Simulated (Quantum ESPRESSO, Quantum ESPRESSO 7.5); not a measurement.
## 1T-ZrS2, 2 layers, AA stacking, stepped through the field along the normal

What law, if any, do the results for 1T-ZrS2, 2 layers, AA stacking follow against the field along the normal?

Program: Quantum ESPRESSO 7.5. Level of theory: plane-wave DFT, PBE, GBRV ultrasoft pseudopotentials (geometry by pw.x at PBE-D3(BJ), GBRV ultrasoft). Results are calculated unless marked as measured.

**1. The structure**

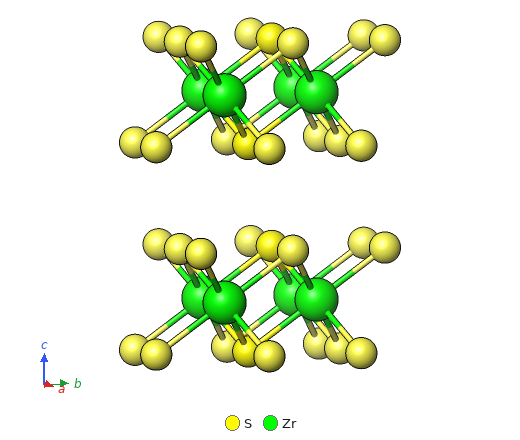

The cell as given, from the side, with the c axis up (sulfur yellow, zirconium green). Some periodic images of atoms are drawn too.

The cell holds 6 atoms: 4 S and 2 Zr. Its edges and angles: a = 3.680 Å, b = 3.680 Å, c = 26.502 Å, α = 90.0°, β = 90.0°, γ = 120.0°. It derives from ZrS2. Vacuum lies along c.

Structure file:

```cif
data_structure
_symmetry_space_group_name_H-M 'P 1'
_symmetry_Int_Tables_number 1
_cell_length_a 3.6800
_cell_length_b 3.6800
_cell_length_c 26.5016
_cell_angle_alpha 90.000
_cell_angle_beta 90.000
_cell_angle_gamma 120.000
_cell_volume 310.81
loop_
_atom_site_label
_atom_site_type_symbol
_atom_site_fract_x
_atom_site_fract_y
_atom_site_fract_z
_atom_site_occupancy
S1 S 0.66667 0.33333 0.32074 1
Zr2 Zr 0.00000 0.00000 0.38018 1
S3 S 0.33333 0.66667 0.43963 1
S4 S 0.66667 0.33333 0.56037 1
Zr5 Zr 0.00000 0.00000 0.61982 1
S6 S 0.33333 0.66667 0.67926 1
```

Set-up: Cell and atoms are relaxed without a field with a D3(BJ) correction and then held. Sawtooth field with dipole correction, 17 Å of vacuum in the starting cell, Fermi-Dirac smearing of 0.002 Ry; bands along a path at each field.

Members -0.05, 0.1, -0.1, 0.2, -0.2, 0.3 and -0.3 took the same steps and show in the table alone.

**2. Relaxing cell and ions of the reference**

What the set-up leaves free in this member is relaxed.

The input, ref.relax.in:

```
&control
  prefix = 'ref.relax'
  outdir = './out'
  pseudo_dir = './pseudo'
  nstep = 80
  forc_conv_thr = 0.0004
  calculation = 'vc-relax'
  etot_conv_thr = 1e-06
/
&system
  ibrav = 0
  nat = 6
  ntyp = 2
  ecutwfc = 50
  ecutrho = 250
  vdw_corr = 'grimme-d3'
  dftd3_version = 4
  occupations = 'smearing'
  smearing = 'fd'
  degauss = 0.004
/
&electrons
  conv_thr = 1e-09
  mixing_beta = 0.4
  electron_maxstep = 120
  mixing_mode = 'plain'
/
&ions
/
&cell
  cell_dofree = '2Dxy'
  press_conv_thr = 0.3
/
ATOMIC_SPECIES
  S   32.0600  s_pbe_v1.4.uspp.F.UPF
  Zr  91.2240  zr_pbe_v1.uspp.F.UPF
CELL_PARAMETERS angstrom
  3.68000000000000 0.00000000000000 0.00000000000000
  -1.84000000000000 3.18697348592673 0.00000000000000
  0.00000000000000 0.00000000000000 26.50160826033059
ATOMIC_POSITIONS crystal
  S   0.666666666700 0.333333333300 0.320735251857
  Zr  0.000000000000 0.000000000000 0.380180778695
  S   0.333333333300 0.666666666700 0.439626305533
  S   0.666666666700 0.333333333300 0.560373694467
  Zr  0.000000000000 0.000000000000 0.619819221305
  S   0.333333333300 0.666666666700 0.679264748143
K_POINTS automatic
  12 12 1 0 0 0
```

Launch:

```sh
OMP_NUM_THREADS=1 mpirun -n 4 pw.x -nk 4 -in ref.relax.in > ref.relax.out
```

What it wrote:

```text
Program PWSCF v.7.5 starts
[citation notice left out]

     Parallel version (MPI & OpenMP), running on       4 processor cores
     Number of MPI processes:                 4
     Threads/MPI process:                     1

     MPI processes distributed on     1 nodes
[...]
Current dimensions of program PWSCF are:
     Max number of different atomic species (ntypx) = 10
     Max number of k-points (npk) =  40000
     Max angular momentum in pseudopotentials (lmaxx) =  4
     Message from routine setup:
     using ibrav=0 with symmetry is DISCOURAGED, use correct ibrav instead

     K-points division:     npool     =       4
     Subspace diagonalization in iterative solution of the eigenvalue problem:
     a serial algorithm will be used

     G-vector sticks info
     --------------------
     sticks:   dense  smooth     PW     G-vecs:    dense   smooth      PW
     Sum         847     673    199               140299   100293   16113

     Using Slab Decomposition

     bravais-lattice index     =            0
     lattice parameter (alat)  =       6.9542  a.u.
     unit-cell volume          =    2097.4668 (a.u.)^3
     number of atoms/cell      =            6
     number of atomic types    =            2
     number of electrons       =        48.00
     number of Kohn-Sham states=           29
     kinetic-energy cutoff     =      50.0000  Ry
     charge density cutoff     =     250.0000  Ry
     scf convergence threshold =      1.0E-09
     mixing beta               =       0.4000
     number of iterations used =            8  plain     mixing
     energy convergence thresh.=      1.0E-06
     force convergence thresh. =      4.0E-04
     press convergence thresh. =      3.0E-01
     Exchange-correlation= SLA  PW   PBE  PBE
                           (   1   4   3   4   0   0   0)
     nstep                     =           80

     celldm(1)=   6.954192  celldm(2)=   0.000000  celldm(3)=   0.000000
     celldm(4)=   0.000000  celldm(5)=   0.000000  celldm(6)=   0.000000

     crystal axes: (cart. coord. in units of alat)
               a(1) = (   1.000000   0.000000   0.000000 )
               a(2) = (  -0.500000   0.866025   0.000000 )
               a(3) = (   0.000000   0.000000   7.201524 )

     reciprocal axes: (cart. coord. in units 2 pi/alat)
               b(1) = (  1.000000  0.577350 -0.000000 )
               b(2) = (  0.000000  1.154701  0.000000 )
               b(3) = (  0.000000 -0.000000  0.138859 )

     PseudoPot. # 1 for S  read from file:
     ./pseudo/s_pbe_v1.4.uspp.F.UPF
     Pseudo is Ultrasoft + core correction, Zval =  6.0
     Generated by new atomic code, or converted to UPF format
     Using radial grid of  907 points,  6 beta functions with:
                l(1) =   0
                l(2) =   0
                l(3) =   1
                l(4) =   1
                l(5) =   2
                l(6) =   2
     Q(r) pseudized with  8 coefficients,  rinner =    1.300   1.300   1.300
                                                       1.300   1.300

     PseudoPot. # 2 for Zr read from file:
     ./pseudo/zr_pbe_v1.uspp.F.UPF
     Pseudo is Ultrasoft + core correction, Zval = 12.0
     Generated by new atomic code, or converted to UPF format
     Using radial grid of  887 points,  6 beta functions with:
                l(1) =   0
                l(2) =   0
                l(3) =   1
                l(4) =   1
                l(5) =   2
                l(6) =   2
     Q(r) pseudized with  6 coefficients,  rinner =    1.200   1.200   1.200
                                                       1.200   1.200

     atomic species   valence    mass     pseudopotential
     S                 6.00    32.06000     S ( 1.00)
     Zr               12.00    91.22400     Zr( 1.00)

     12 Sym. Ops., with inversion, found

   Cartesian axes

     site n.     atom                  positions (alat units)
         1        S      tau(   1) = (   0.5000000   0.2886751   2.3097826  )
         2        Zr     tau(   2) = (   0.0000000   0.0000000   2.7378810  )
         3        S      tau(   3) = (  -0.0000000   0.5773503   3.1659794  )
         4        S      tau(   4) = (   0.5000000   0.2886751   4.0355446  )
         5        Zr     tau(   5) = (   0.0000000   0.0000000   4.4636430  )
         6        S      tau(   6) = (  -0.0000000   0.5773503   4.8917414  )

     --------------------------------------------
     DFT-D3 Dispersion Correction (3-body terms):
     --------------------------------------------
       Reference C6 values for interpolation:

         atom   Coordination number   C6
         S          0.000           268.01
         S          0.995           261.99
         S          1.990           251.62
         Zr         0.000          3645.44
         Zr         1.935          1137.36
         Zr         3.911           917.38

       Values used:

         atom   Coordination number  R0_AB[au]  C6      C8
         S          3.068            3.128    251.62  12327.26
         Zr         9.080            3.836    917.38 152111.45
         S          3.106            3.128    251.62  12327.26
         S          3.106            3.128    251.62  12327.26
         Zr         9.080            3.836    917.38 152111.45
         S          3.068            3.128    251.62  12327.26

         Molecular C6 ( Ry / a.u.^6 ) =     15314.16

     number of k points=    19  Fermi-Dirac smearing, width (Ry)=  0.0040
                       cart. coord. in units 2pi/alat
        k(    1) = (   0.0000000   0.0000000   0.0000000), wk =   0.0138889
        k(    2) = (   0.0000000   0.0962250   0.0000000), wk =   0.0833333
        k(    3) = (   0.0000000   0.1924501   0.0000000), wk =   0.0833333
        k(    4) = (   0.0000000   0.2886751   0.0000000), wk =   0.0833333
        k(    5) = (   0.0000000   0.3849002   0.0000000), wk =   0.0833333
        k(    6) = (   0.0000000   0.4811252   0.0000000), wk =   0.0833333
        k(    7) = (   0.0000000  -0.5773503   0.0000000), wk =   0.0416667
        k(    8) = (   0.0833333   0.1443376   0.0000000), wk =   0.0833333
        k(    9) = (   0.0833333   0.2405626   0.0000000), wk =   0.1666667
        k(   10) = (   0.0833333   0.3367877   0.0000000), wk =   0.1666667
[...]
k(   19) = (   0.3333333   0.5773503   0.0000000), wk =   0.0277778

     Dense  grid:   140299 G-vectors     FFT dimensions: (  36,  36, 256)

     Smooth grid:   100293 G-vectors     FFT dimensions: (  32,  32, 225)

     Estimated max dynamical RAM per process >     252.43 MB

[...]
total cpu time spent up to now is      113.1 secs

     per-process dynamical memory:   143.5 Mb

     Self-consistent Calculation

     iteration #  1     ecut=    50.00 Ry     beta= 0.40
     Davidson diagonalization with overlap
     ethr =  1.00E-06,  avg # of iterations =  8.2

     negative rho (up, down):  1.289E-01 0.000E+00

     total cpu time spent up to now is      120.9 secs

     total energy              =    -295.50174177 Ry
     estimated scf accuracy    <       0.00275706 Ry

[...]
iteration # 13     ecut=    50.00 Ry     beta= 0.40
[...]
negative rho (up, down):  1.290E-01 0.000E+00

[...]
End of self-consistent calculation

[...]
the Fermi energy is     0.0675 ev

!    total energy              =    -295.50280307 Ry
     estimated scf accuracy    <          1.7E-10 Ry
     smearing contrib. (-TS)   =      -0.00000180 Ry
     internal energy E=F+TS    =    -295.50280127 Ry

     The total energy is F=E-TS. E is the sum of the following terms:
     one-electron contribution =   -1934.61176802 Ry
     hartree contribution      =     970.76402859 Ry
     xc contribution           =     -69.24660214 Ry
     ewald contribution        =     737.71204623 Ry
     DFT-D3 Dispersion         =      -0.12050593 Ry

     convergence has been achieved in  13 iterations

     negative rho (up, down):  1.290E-01 0.000E+00

     Forces acting on atoms (cartesian axes, Ry/au):

     atom    1 type  1   force =    -0.00000000    0.00000000    0.02530771
     atom    2 type  2   force =     0.00000000    0.00000000    0.00152030
     atom    3 type  1   force =     0.00000000    0.00000000   -0.02238535
     atom    4 type  1   force =     0.00000000    0.00000000    0.02238535
     atom    5 type  2   force =     0.00000000    0.00000000   -0.00152030
     atom    6 type  1   force =    -0.00000000    0.00000000   -0.02530771

     Total force =     0.047831     Total SCF correction =     0.000060

     Computing stress (Cartesian axis) and pressure

     negative rho (up, down):  1.290E-01 0.000E+00
          total   stress  (Ry/bohr**3)                   (kbar)     P=      -15.05
  -0.00007410  -0.00000000   0.00000000          -10.90       -0.00        0.00
  -0.00000000  -0.00007410   0.00000000           -0.00      -10.90        0.00
   0.00000000   0.00000000  -0.00015882            0.00        0.00      -23.36

     Energy error            =      9.3E-03 Ry
     Gradient error          =      2.5E-02 Ry/Bohr
     Cell gradient error     =      1.1E+01 kbar

     number of scf cycles    =   3
     number of bfgs steps    =   2

     enthalpy           old  =    -295.4934578740 Ry
     enthalpy           new  =    -295.5028030700 Ry

     CASE: enthalpy          _new < enthalpy          _old

     new trust radius        =       0.0875977856 bohr
     new conv_thr            =       0.0000000006 Ry

     new unit-cell volume =   2029.06151 a.u.^3 (   300.67589 Ang^3 )
     density =      1.71583 g/cm^3

CELL_PARAMETERS (angstrom)
   3.619494112  -0.000000000   0.000000000
  -1.809747056   3.134573850   0.000000000
   0.000000000   0.000000000  26.501608260

ATOMIC_POSITIONS (crystal)
S                0.6666666667        0.3333333333        0.3247105468
Zr               0.0000000000       -0.0000000000        0.3803494945
S                0.3333333333        0.6666666667        0.4359499618
S                0.6666666667        0.3333333333        0.5640500382
Zr              -0.0000000000       -0.0000000000        0.6196505055
S                0.3333333333        0.6666666667        0.6752894532

[...]
NEW-OLD atomic charge density approx. for the potential
     New effective cutoffs (rho, wfc):  258.26   51.66

     Check: negative core charge=   -0.000001

     negative rho (up, down):  1.297E-01 0.000E+00

     total cpu time spent up to now is      167.5 secs

     per-process dynamical memory:   143.5 Mb

[...]
!    total energy              =    -295.50753717 Ry
[...]
Total force =     0.003718     Total SCF correction =     0.000029
[...]
number of bfgs steps    =   3
[...]
new trust radius        =       0.0088639607 bohr
[...]
!    total energy              =    -295.50763259 Ry
[...]
Total force =     0.004913     Total SCF correction =     0.000004
[...]
number of bfgs steps    =   4
[...]
new trust radius        =       0.0157340606 bohr
[...]
!    total energy              =    -295.50777243 Ry
[...]
Total force =     0.006436     Total SCF correction =     0.000032
[...]
number of bfgs steps    =   5
[...]
new trust radius        =       0.0173074667 bohr
[...]
!    total energy              =    -295.51031739 Ry
[...]
Total force =     0.019683     Total SCF correction =     0.000015
[...]
number of bfgs steps    =  16
[...]
new trust radius        =       0.1658013400 bohr
[...]
Self-consistent Calculation

     iteration #  1     ecut=    50.00 Ry     beta= 0.40
     Davidson diagonalization with overlap
     ethr =  1.00E-06,  avg # of iterations = 12.0

     negative rho (up, down):  1.299E-01 0.000E+00

     total cpu time spent up to now is      858.1 secs

     total energy              =    -295.50904894 Ry
     estimated scf accuracy    <       0.00625543 Ry

[...]
iteration # 13     ecut=    50.00 Ry     beta= 0.40
[...]
negative rho (up, down):  1.303E-01 0.000E+00

[...]
End of self-consistent calculation

          k = 0.0000 0.0000 0.0000 ( 12527 PWs)   bands (ev):

   -49.2244 -49.2244 -27.3071 -27.3066 -27.1423 -27.1423 -27.1423 -27.1423
   -13.0432 -12.8513 -11.8511 -11.5972  -4.6018  -3.9326  -3.1387  -3.1387
    -3.1098  -3.1098  -1.7146  -0.7019  -0.4961  -0.4961  -0.4004  -0.4004
     1.2544   1.2544   1.2800   1.2800   2.1711

          k = 0.0000 0.0972 0.0000 ( 12515 PWs)   bands (ev):

   -49.2230 -49.2230 -27.3029 -27.3024 -27.1620 -27.1620 -27.1465 -27.1465
   -12.9691 -12.7780 -11.8569 -11.6148  -4.5157  -3.8674  -3.3118  -3.2141
    -3.0974  -3.0623  -1.4731  -0.9969  -0.8718  -0.7109  -0.6003  -0.5932
     1.3222   1.3598   1.5081   1.5367   2.2549

          k = 0.0000 0.1945 0.0000 ( 12505 PWs)   bands (ev):

   -49.2191 -49.2191 -27.2913 -27.2908 -27.2153 -27.2153 -27.1579 -27.1579
   -12.7628 -12.5751 -11.8705 -11.6611  -4.2983  -3.7341  -3.6008  -3.3029
    -2.9967  -2.9454  -1.9234  -1.8224  -1.0911  -1.0677  -0.9654  -0.5470
     1.2701   1.3005   2.0170   2.0232   2.4925

          k = 0.0000 0.2917 0.0000 ( 12496 PWs)   bands (ev):

   -49.2138 -49.2138 -27.2899 -27.2898 -27.2725 -27.2722 -27.1734 -27.1734
   -12.4774 -12.2997 -11.8741 -11.7111  -4.1631  -3.7408  -3.5835  -3.3030
    -2.9050  -2.8308  -2.8203  -2.5485  -1.3790  -1.2420  -1.0493  -0.7040
     1.0761   1.1177   2.4523   2.4918   2.7745

          k = 0.0000 0.3889 0.0000 ( 12526 PWs)   bands (ev):

   -49.2085 -49.2085 -27.3587 -27.3587 -27.2581 -27.2578 -27.1889 -27.1889
   -12.2294 -12.0816 -11.8080 -11.6882  -4.2978  -4.0524  -3.7042  -3.3341
    -3.0442  -2.8900  -2.7939  -2.5106  -1.4923  -1.4703  -1.3408  -0.9842
     0.8710   0.9475   2.7602   2.8109   3.0369

          k = 0.0000 0.4861 0.0000 ( 12538 PWs)   bands (ev):

   -49.2046 -49.2046 -27.4096 -27.4095 -27.2463 -27.2460 -27.2002 -27.2002
   -12.1341 -12.0389 -11.6382 -11.5469  -4.6645  -4.5461  -3.6465  -3.2179
    -2.9305  -2.8217  -2.7361  -2.4913  -1.8363  -1.4888  -1.3195  -1.2356
     0.7337   0.8260   2.9661   2.9929   3.2643

[...]
1.5460   1.6680   2.2372   2.4332   3.2742
[key lines of the parts left out:]
total energy              =    -295.51070448 Ry
the Fermi energy is     0.1148 ev
convergence has been achieved in  14 iterations
```

It took 19 min on 4 MPI ranks of Arm Neoverse V1, shared host; peak memory 1.2 GiB.

Relaxation path (22 of 23):

| step | energy less that of the first step (eV) | largest force (eV/Å) | volume (Å³) |
| --- | --- | --- | --- |
| 1 | 0.0000 | 1.3650 | 310.81 |
| 2 | -0.1733 | 1.0339 | 307.85 |
| 3 | -0.3005 | 0.6507 | 304.78 |
| 4 | -0.3649 | 0.0404 | 300.68 |
| 5 | -0.3662 | 0.0805 | 301.27 |
| 6 | -0.3681 | 0.1063 | 302.32 |
| 7 | -0.3701 | 0.1033 | 303.48 |
| 8 | -0.3721 | 0.0657 | 305.04 |
| 9 | -0.3727 | 0.0435 | 305.44 |
| 10 | -0.3733 | 0.0737 | 305.53 |
| 11 | -0.3740 | 0.0992 | 305.51 |
| 13 | -0.3775 | 0.1565 | 305.39 |
| 14 | -0.3809 | 0.1887 | 305.30 |
| 15 | -0.3860 | 0.2227 | 305.13 |
| 16 | -0.3937 | 0.2586 | 304.94 |
| 17 | -0.4027 | 0.2753 | 304.73 |
| 18 | -0.4080 | 0.2218 | 304.44 |
| 19 | -0.4124 | 0.1643 | 304.39 |
| 20 | -0.4170 | 0.0040 | 304.42 |
| 21 | -0.4170 | 0.0012 | 304.61 |
| 22 | -0.4170 | 0.0005 | 304.67 |
| 23 | -0.4170 | 0.0005 | 304.67 |

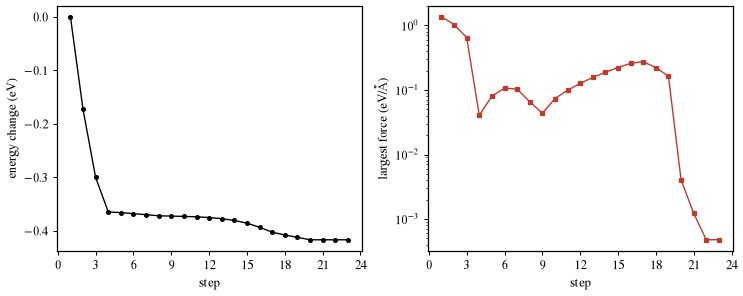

Energy and largest force along the relaxation.

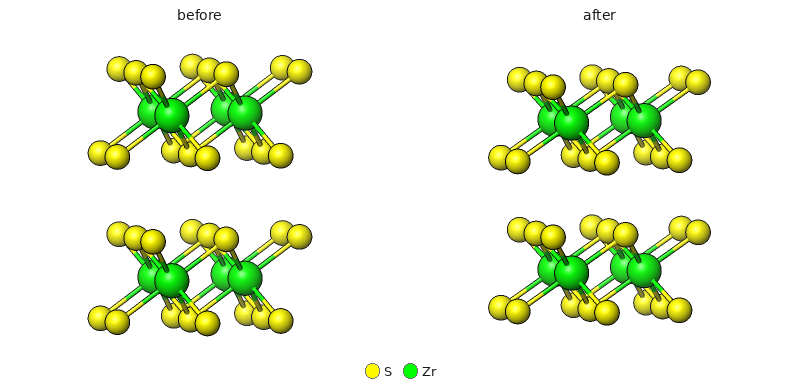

The structure before and after the relaxation, drawn at the same scale.

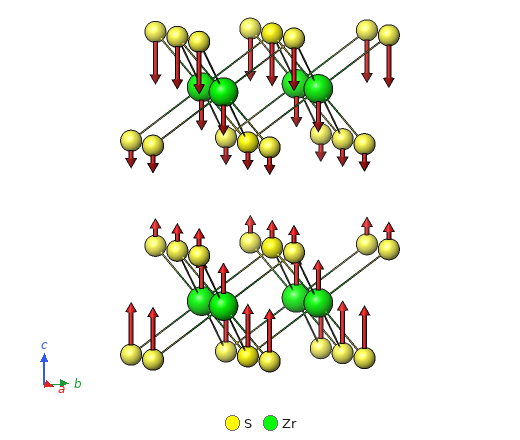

Displacements in the relaxation, exaggerated, measured against the changing cell; the longest in the cell stands for 0.41 Å. Some periodic images of atoms are drawn too.

| cell as run | before | after | change |
| --- | --- | --- | --- |
| a (Å) | 3.680 | 3.643 | -1.0 % |
| b (Å) | 3.680 | 3.643 | -1.0 % |

The atoms that moved most (Å, along periodic axes as changes of fractional coordinates times the final cell, across vacuum about the mean position):

| atom | dx | dy | dz | length |
| --- | --- | --- | --- | --- |
| S6 | 0.000 | 0.000 | -0.408 | 0.408 |
| S1 | 0.000 | 0.000 | 0.408 | 0.408 |
| Zr2 | 0.000 | 0.000 | 0.293 | 0.293 |
| Zr5 | 0.000 | 0.000 | -0.293 | 0.293 |
| S4 | 0.000 | 0.000 | -0.174 | 0.174 |
| S3 | 0.000 | 0.000 | 0.174 | 0.174 |

Final coordinates:

```xyz
6
Lattice="3.6434 0.0000 0.0000 -1.8217 3.1553 0.0000 0.0000 0.0000 26.5016" Properties=species:S:1:pos:R:3
S     1.8217    1.0518    8.9080
Zr    0.0000    0.0000   10.3681
S     0.0000    2.1035   11.8252
S     1.8217    1.0518   14.6764
Zr    0.0000    0.0000   16.1335
S     0.0000    2.1035   17.5936
```

 The last row is no step: it is a fresh SCF in the final cell with a new plane-wave basis, +0 meV from the row before.

This step gave:

| Item | Value |
| --- | --- |
| free energy | -4020.6369 eV |
| Fermi energy | 0.1026 eV |

(Part 1 of 4 ends here.)

[Logs are printed without paths, hosts, clocks, repeated set-up lines and the standing remarks that a program may print on its own settings, such as how far it seeks lower states.]

[Hosts, paths, dates, database ids (printed as entryN), source tags and the programs' standing remarks are cut or masked in the printed files.]

[Maps of the electrostatic potential energy from the unnamed code leave out the sawtooth potential of an applied field or a dipole correction, so their vacuum need not be flat; planar profiles and work functions include it.]
